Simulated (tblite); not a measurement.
**C$_{5}$H$_{10}$Cl$_{2}$SSi: frequency calculation**

System: C$_{5}$H$_{10}$Cl$_{2}$SSi.
Method: GFN2-xTB harmonic vibrations, gas phase (tblite 0.8.0).

It belongs to a series of runs on one base structure; here: H on Si replaced by CHCl2.

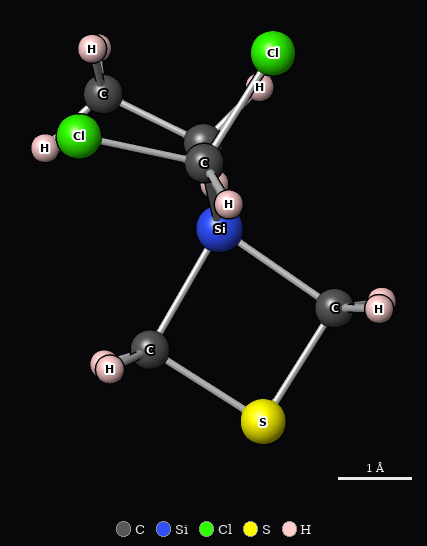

The input geometry (ball-and-stick view, seen at an oblique angle).

**The input**
```
{"job": {"kind": "ir", "xc": "GFN2-xTB", "basis": "xTB"}, "charge": 0, "multiplicity": 1}
C      2.405529     0.162880     0.253145
C      1.192230    -0.537825     0.861981
Si    -0.451189    -0.080313     0.025936
C     -0.827526     1.812875     0.114753
Cl    -0.551860     2.381610     1.775093
Cl     0.235379     2.690233    -1.009168
C     -0.782626    -0.758515    -1.732467
S     -2.181581    -1.806239    -1.151038
C     -1.976827    -1.115825     0.541691
H      2.493027    -0.063630    -0.806361
H      3.317912    -0.160886     0.749239
H      2.322554     1.239617     0.365321
H      1.334236    -1.618139     0.798829
H      1.134932    -0.291374     1.923271
H     -1.847885     2.093943    -0.143866
H     -1.132536    -0.054736    -2.482837
H     -0.012552    -1.385802    -2.171057
H     -2.874362    -0.577223     0.831255
H     -1.806657    -1.921400     1.248819
```

The first line tells a small driver script what to run in tblite; the rest is the geometry in Å.

Launch command:
```bash
OMP_NUM_THREADS=1 python <driver script> task.json out
```

**What the program printed**
```
mode    cm-1     km/mol
  1      17.4      0.58
  2      31.8      6.10
  3      41.5      1.97
  4      80.6      0.60
  5     102.4      1.27
  6     123.4      1.10
  7     161.1      0.62
  8     181.3      2.61
  9     194.1      4.85
 10     247.6      1.53
 11     278.7      4.69
 12     279.8      4.26
 13     417.9     31.29
 14     568.5      3.98
 15     655.7     10.30
 16     658.5      8.74
 17     694.5      1.16
 18     697.3      0.98
 19     702.5     13.20
 20     705.7     56.43
 21     730.3     48.58
 22     746.6     24.18
 23     797.8    174.07
 24     805.1     83.80
 25     978.2      3.02
 26     981.1      7.56
 27     990.9     37.32
 28    1022.3      5.41
 29    1072.5     15.96
 30    1109.0      2.72
 31    1117.9     29.17
 32    1120.1      6.35
 33    1156.6     39.31
 34    1227.3      5.92
 35    1281.1      8.10
 36    1418.4      2.10
 37    1432.9      3.65
 38    1438.8      4.72
 39    1457.9      7.19
 40    1501.2      6.49
 41    1506.4      5.45
 42    2945.9      1.54
 43    2972.6     26.19
 44    2983.3     11.38
 45    3004.8      8.01
 46    3009.5     13.66
 47    3016.9      3.60
 48    3022.0      5.29
 49    3031.8     34.83
 50    3042.7     21.28
 51    3060.4     27.50
```

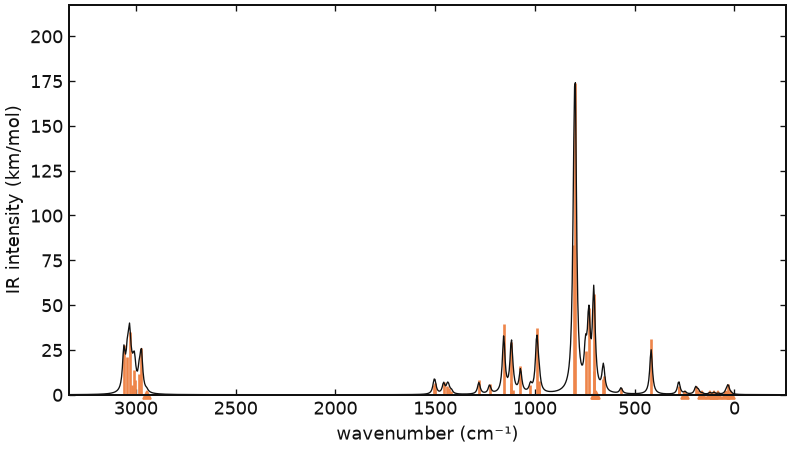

Harmonic infrared spectrum, unscaled: sticks (degenerate modes added up, dark ones marked on the axis) with a Lorentzian envelope of 16 cm⁻¹ full width, scaled to the tallest stick. 51 modes from 17 to 3060 cm⁻¹, none imaginary. The strongest line is at 798 cm⁻¹ (174 km/mol).

**Summary**

- outcome: converged
- total energy: −811.8431 eV
- zero-point energy: 86.9500 kcal/mol
- hardware: 1 CPU thread, shared host
- wall time: 1.2 s
- peak memory: 0.18 GiB

Hardware used: one thread of Arm Neoverse V1. The machine was shared with other jobs.
